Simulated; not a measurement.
# GW calculation, with input and output: SiC

- system: SiC (F-43m, 2 atoms in the cell)
- method: DFT, LDA, plane waves, PAW, no spin polarisation

The structure was built on a prototype by a generator. Some settings of this run were made unusual or wrong on purpose. The geometry comes from this level: r2SCAN. Figures and captions count atoms from 1; the log counts them from 0 in places.

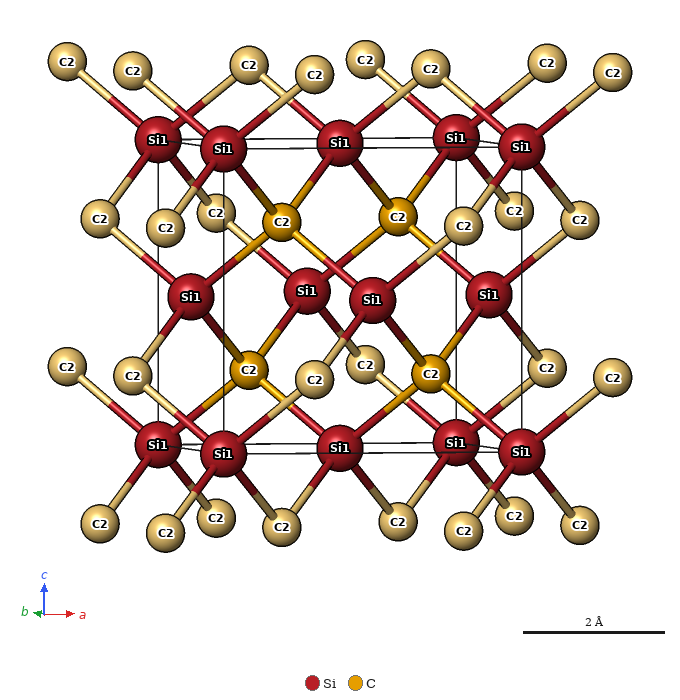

*The input geometry (ball-and-stick view of the cell 4 times as large as that of the calculation, set on its symmetry axes, seen at an oblique angle; neighbours outside the cell are drawn fainter; atoms are numbered from 1 in the order of the input). An atom can appear more than once, as a periodic image.*

Input file
```yaml
crystal:
  lattice:
    - [0.0, 2.1780523476, 2.1780523476]
    - [2.1780523476, 0.0, 2.1780523476]
    - [2.1780523476, 2.1780523476, 0.0]
  atoms:
    - { symbol: Si, position: [0.0, 0.0, 0.0] }
    - { symbol: C, position: [0.25, 0.25, 0.25] }
kpoints:
  mp_grid: { grid: [4, 4, 4] }
hamiltonian:
  xc: lda
scf:
  occupations: { method: fixed }
gw:
  n_empty_bands: 8
  ecut_chi: 80
  qp_bands: [v1, c1]
  qp_kpoints: band_edges
  screening: { model: contour_deformation }
```

Run on 4 threads of Arm Neoverse N1, 112 GiB of memory available, shared host.

Launched with:
```bash
dft run input.yaml --threads 4 --pin off --max-ram 3686MiB --backend cpu --events-out ev --progress --plain --runs-dir out
```

The program's output
```
Engine: dft, aarch64-unknown-linux-gnu
Pseudopotentials: kind: paw
Pseudopotential: Si, paw, valence charge 4, recommended cutoff 420 eV (normal), Si.paw
Pseudopotential: C, paw, valence charge 4, recommended cutoff 420 eV (normal), C.paw
Functional definition: SPW92
  exchange = slater_x
  correlation = pw_c
Crystal: 2 atoms, lattice volume = 20.665 Å³
Basis set: ecut = 420 eV, 411 PW (Γ)
Bands: 8, of which v1, the nominal top of the filled ones, is band 4 counted from 1 (3 counted from 0)
Symmetry: 24 space group operations
Space group: F-43m (ITA 216), of the structure as read, at distance tolerance 2.7e-5 Å
k-points: 8 of 64 (time reversal used)
Non-local potential: Si, projectors of the file, l = 0: 2, l = 1: 2, l = 2: 2
Non-local potential: C, projectors of the file, l = 0: 2, l = 1: 2, l = 2: 1
PAW form: soft (Blöchl's): semilocal exchange-correlation on the pseudo side does not see the compensation charge
PAW frozen core: Si, regenerated for the run's functional, and the local potential with it (the file was generated under x = pbe(κ = 0.804, μ = 0.2195149727645171), c = pbe(β = 0.06672455060314922))
PAW frozen core: C, regenerated for the run's functional, and the local potential with it (the file was generated under x = pbe(κ = 0.804, μ = 0.2195149727645171), c = pbe(β = 0.06672455060314922))
PAW one-centre angular grid: Si, 110 points (default); XC on 64 Gauss nodes
PAW one-centre angular grid: C, 110 points (default); XC on 64 Gauss nodes
Initial density: superposition of atomic densities (neutral atoms: chi_scale 0, normalization atom), corrected by the library's trained network
Initial wavefunctions: pseudopotential atomic-orbital guess
Functional: x = slater, c = lda
SCF iter   1: F=—  HF=-852.069467 eV  |F-HF|=—  |Δ(HF+E_count)|=         —  Δρ=5.50e-3  dr2=4.13e-3  ethr=1.77e-3  ⟨swp⟩=4.6  Hψ=454  notcnv=0  defer=11
preconditioner: auto → none  [insulator: Δε(μ)=1.241 eV  Ē_g=13.823 eV  n_scr=0 (ndim 8)  ℏωp=23.1 eV  f_vac=0.000  ε∞_Penn≈3.8]
SCF iter   2: F=—  HF=-852.068220 eV  |F-HF|=—  |Δ(HF+E_count)|=   1.25e-3  Δρ=2.70e-3  dr2=6.31e-4  ethr=5.16e-5  ⟨swp⟩=2.0  Hψ=148  notcnv=0  defer=12
SCF iter   3: F=—  HF=-852.068039 eV  |F-HF|=—  |Δ(HF+E_count)|=   1.81e-4  Δρ=9.71e-4  dr2=9.09e-5  ethr=7.89e-6  ⟨swp⟩=2.2  Hψ=104  notcnv=0  defer=12
SCF iter   4: F=—  HF=-852.068016 eV  |F-HF|=—  |Δ(HF+E_count)|=   2.34e-5  Δρ=1.03e-4  dr2=1.43e-6  ethr=1.14e-6  ⟨swp⟩=1.9  Hψ=85  notcnv=0
iter 5 did not close the SCF: its close was put off for the readings that it lacked (scf_convergence_deferred on its scf_iter line)
SCF iter   5: F=-852.068016 eV  HF=-852.068016 eV  |F-HF|=6.24e-8  |Δ(HF+E_count)|=   1.63e-7  Δρ=1.81e-5  dr2=8.26e-8  ethr=1.79e-8  ⟨swp⟩=2.4  Hψ=96  notcnv=0
SCF iter   6: F=-852.068016 eV  HF=-852.068016 eV  |F-HF|=1.78e-9  |Δ(HF+E_count)|=   2.51e-8  Δρ=3.46e-6  dr2=2.75e-9  ethr=1.03e-9  ⟨swp⟩=3.0  Hψ=307  notcnv=0
SCF 1 converged in 6 iterations: F = -852.068016 eV  dr2 = 2.75e-9
  greatest PAW one-centre occupation: 0.632 electrons in one spin orbital (limit 2), on the C atom at site 1 (counted from 0), in its partial waves of l = 0
```

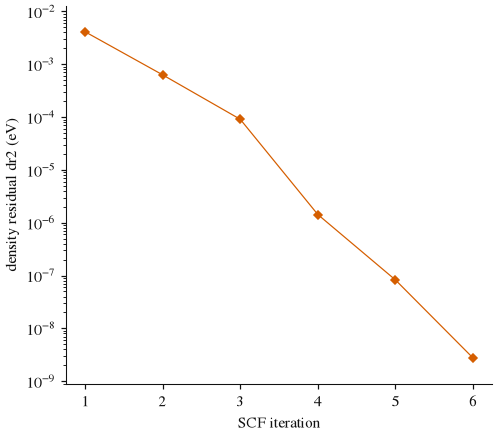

*Convergence of the self-consistent field: density residual dr2 against the SCF iteration.*

The residual falls at every step.

```
NSCF: frozen V_eff on 8 k-points
G₀W₀ screening: q 1/8
G₀W₀ screening: q 2/8 (q-point 5)
G₀W₀ screening: q 3/8 (q-point 6)
G₀W₀ screening: q 4/8 (q-point 2)
G₀W₀ screening: q 5/8 (q-point 4)
G₀W₀ screening: q 6/8 (q-point 8)
G₀W₀ screening: q 7/8 (q-point 3)
G₀W₀ screening: q 8/8 (q-point 7)
G₀W₀ self-energy: k 1/5
G₀W₀ self-energy: k 2/5
G₀W₀ self-energy: k 3/5
G₀W₀ self-energy: k 4/5
G₀W₀ self-energy: k 5/5
NSCF: frozen V_eff on 1 k-points
SCF converged after 6 iterations
Free energy (F): -852.068016 eV
Harris-Foulkes:  -852.068016 eV  (|F-HF|=1.78e-9)
Internal energy: -852.068016 eV  (E = F + TS)
E sigma→0 (E₀):  -852.068016 eV
Fermi energy:    9.318850 eV
--- Per-component energies (eV) ---
  E_band       = 27.584460
  E_kinetic    = 136.360918
  E_local      = -106.750753  (includes V_loc(G=0)·N_el)
  E_nonlocal   = 53.782514
  E_hartree    = 32.097978
  E_xc         = -104.726642
  E_vxc        = -109.405710  (∫ρ·V_xc dr)
  E_paw        = -578.071522  (= ΣΔE_a)
  E_vpaw       = -10.598012  (= ΣTr[D̂ρ^β])
  E_aug_tail   = 0.000015  (compensation charges beyond the density's cutoff)
  E_ewald      = -284.907687
  E_core_change = 0.147163  (= ΣΔE_core)
  E_smearing   = -0.000000  (= −TS)
  E_closure    = 0.000000  (closes the sum)
  Σ components = -852.068016   (vs F -852.068016, Δ=0.00e0)
--- Band table (eV; the first three rows and the last of 8) ---
  k-point 0: bands = ["-6.0396", "9.3188", "9.3188", "9.3188", "15.5840", "16.4742", "16.4742", "16.4742"]
  k-point 1: bands = ["-4.8349", "5.0250", "8.7058", "8.7058", "15.2279", "17.0804", "17.0804", "18.5560"]
  k-point 2: bands = ["-2.4038", "0.7197", "8.2562", "8.2562", "14.6773", "16.4092", "16.4092", "19.2078"]
  k-point 7: bands = ["-0.6633", "2.2489", "4.2684", "4.5705", "14.4284", "18.6427", "18.6451", "18.9009"]
--- G₀W₀: contour deformation, 6 samples at zero and on the imaginary axis and 2 off it, 64 q-points, 8 empty bands' worth ---
  eigenvalues of the whole cell's RPA ε∞ on this k-mesh (on a slab, of 1 + 4πα/V) = 9.2306, 9.2306, 9.2306; static W/v taken at q = 0 is 0.108336
  bands read: the sum over 12 bands ends inside a degenerate multiplet in 2 slots, whose members it reads at an even weight; the widest, k=0: bands 12 to 14 (counted from 1) at 1/3 each
  gw.qp_kpoints: band_edges: 5 of 8 stored k-points solved, in 1 pass; an edge of the gap read off the rows below is read off those points alone
    valence top: of the k-points left out ik 5 came nearest to being solved in a further pass, in band 4 (counted from 1, as in the quasiparticle table): it holds the edge there only if its correction is more favourable than any solved in that band by at least 1.196 eV; those differ by 0.445 eV
    conduction bottom: of the k-points left out ik 3 came nearest to being solved in a further pass, in band 5 (counted from 1, as in the quasiparticle table): it holds the edge there only if its correction is more favourable than any solved in that band by at least 2.664 eV; those differ by 0.470 eV
    ik  band        ε_KS         Σx   Σc(E_QP)       V_xc       Z   E_QP_lin       E_QP  E_QP is
     0     4      9.3188   -18.5403     3.2664   -15.9309  0.7986     9.9729     9.9758  root
     0     5     15.5840    -9.4646    -4.5228   -15.5786  0.7884    17.2106    17.1752  root
     1     4      8.7058   -18.6147     3.3582   -15.8237  0.7960     9.2706     9.2729  root
     1     5     15.2279    -8.7425    -4.2255   -14.6704  0.8061    16.9565    16.9303  root
     2     4      8.2562   -18.8045     3.4897   -15.8169  0.7931     8.7564     8.7583  root
     2     5     14.6773    -9.0244    -4.0952   -14.8106  0.8100    16.3949    16.3682  root
     4     4      6.9884   -18.6407     3.7093   -15.2531  0.7851     7.3091     7.3101  root
     4     5     12.9266    -6.9928    -3.7823   -12.2592  0.8197    14.4283    14.4108  root
     6     4      6.1047   -18.7502     3.9504   -15.0117  0.7763     6.3160     6.3166  root
     6     5     10.5796    -6.9814    -3.4344   -11.6479  0.8228    11.8208    11.8116  root
```

What the run reported

- outcome: converged
- space group (tolerance 0.01 Å): F-43m (216)
- electrons treated: 8
- free energy: −852.0680 eV
- Fermi energy: 9.319 eV
- gap on the k-point mesh: 1.26 eV
- quasiparticle gap on the mesh: 1.84 eV
- wall time: 0.88 s (CPU time 2 s)
- peak memory: 0.25 GiB

Some settings of this run were drawn to be unusual or wrong. It converged; results that depend on the unusual settings are not reference values. The GW levels are not extrapolated in basis or mesh.
